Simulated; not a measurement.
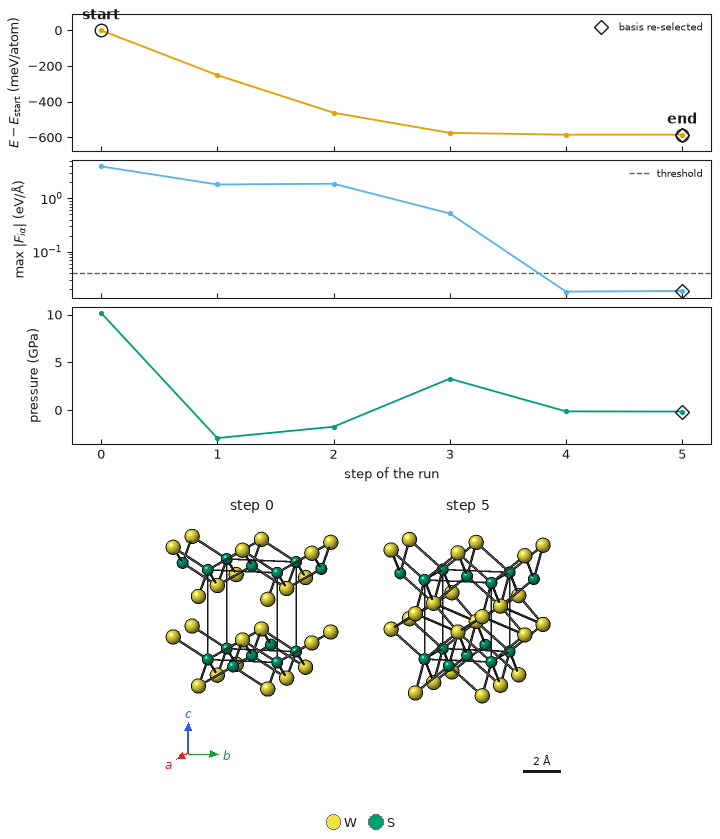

First and last geometry of a relaxation of solid WS (built on the litharge_129 type) (coarse preliminary run), with the history of the run. A ball-and-stick model of the cell of the calculation, seen slightly off an axis.

Case: litharge type (P4/nmm, No. 129).

Theory: DFT PBE, scalar-relativistic, plane waves, PAW. Settings: plane-wave cutoff 420 eV; k-point mesh 4 × 4 × 4; occupations gaussian; smearing width 0.1 eV; no spin polarisation; cell and atoms relaxed; force threshold 0.04 eV/Å; at most 70 steps.

Question: Did the run converge, and what did it change?

Answer: It converged. Over 4 accepted moves (5 points after the start) the energy falls by 585 meV per atom. Largest force component: 4 eV/Å at the start, 0.018 eV/Å at the end. Pressure: 10.19 GPa at the start and −0.15 GPa at the end. The SCF was repeated once at an unchanged geometry on a basis and grid sized afresh for the cell, which shifted the energy by 0.5 meV per atom at most. The largest moves relative to the cell, 0.55 Å, are those of W atoms. S stays in place. The drawn cell changes as follows: a = b 3.939 → 3.797 Å (−3.6 %), c 4.977 → 4.394 Å (−11.7 %); the volume changes by −18.0 %. Among the contacts that change: W–W 3.835 → 2.952 Å, S–W 2.291 → 2.472 Å. New near contacts form: W–W (3.84 → 2.95 Å). Bond angles that change, for instance: S–W–S 118.6° → 100.3°, W–S–W 118.6° → 100.3°, W–S–W 105.1° → 114.2°. The space group stays P4/nmm (No. 129).

Limits of the set-up: the k-point mesh may be coarse for a cell with partly filled bands.

Timing: the PBE cell relaxation behind this (4 atoms in its input) needed 7.3 s of wall time on one thread of Intel Xeon Platinum 8488C (Sapphire Rapids), with a peak memory of 0.41 GiB. The command was `dft run input.yaml --threads 1 --pin off --max-ram 2560MiB --backend cpu --events-out ev --progress --plain --runs-dir out`. The host was shared with other jobs. The program was a development build.
